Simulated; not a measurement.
**Run report: HS (charge −1), single-point calculation**

HS, charge −1, computed with B3LYP/6-311+G**, RKS, dispersion D3(BJ)-ATM.

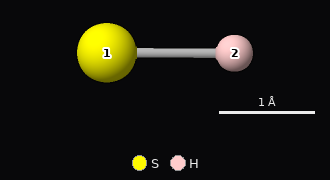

Fig. 1: The structure as given in the input (ball-and-stick view, seen on its broad side; atoms are numbered from 1 in the order of the input). Bond lengths as drawn: H–S 1.35 Å.

Results in brief

| quantity | value |
| --- | --- |
| outcome | converged |
| total energy | −398.859903 hartree |
| SCF energy | −398.859256 hartree |
| dispersion energy | −0.000647 hartree |
| basis functions | 37 |
| SCF solution under orbital rotations | stable |
| hardware | 1 thread of Intel Xeon @ 2.70GHz, 189 GiB of memory available, shared host |
| peak memory | 0.081 GiB |

Input
```yaml
crystal:
  periodic: [false, false, false]
  atoms:
    - {symbol: S, position_ang: [0.574700, -0.187900, 0.295500]}
    - {symbol: H, position_ang: [-0.574700, 0.187900, -0.295500]}
basis:
  gaussian:
    orbitals: 6-311+G_st__st_.json
total_charge: -1
hamiltonian:
  xc: {name: B3LYP}
  dispersion: d3bjatm
```

Run as:
```bash
dft run input.yaml --threads 1 --pin off --max-ram 2610MiB --events-out events.jsonl --progress --plain --runs-dir runs
```

What the program printed
```
Functional definition: B3LYP
  name "B3LYP"
  parameter a0 = 0.2
  parameter ax = 0.72
  parameter ac = 0.81
  exchange = (1 - a0 - ax)*slater_x + ax*b88_x + a0*exact_x
  correlation = (1 - ac)*vwn_rpa_c + ac*lyp_c
316 factors; their error is unknown
mean field evaluation 1: about -10852.7330 eV, gradient 1.7e1 eV
mean field evaluation 2: about -10852.2789 eV, gradient 2.3e1 eV
mean field evaluation 4: about -10853.5153 eV, gradient 2.6e-1 eV
mean field evaluation 8: about -10853.5131 eV, gradient 2.0e-3 eV
mean field -10853.51309522 eV, -398.8592494739 hartree, gradient 7.6e-5 eV, S^2 0.000000; 0 other end points of the search recorded, 0 dependent functions left out
reference -10853.51326642 eV, -398.8592557653 hartree; 9, 9 occupied and 28, 28 virtual orbitals, 316 factors
Total energy: -10853.53087178 eV, -398.8599027505 hartree
```

The run behind this (2 atoms in its input) needed 0.41 s of wall time on one thread of Intel Xeon at 2.7 GHz. The machine was shared, and the program was a development build.
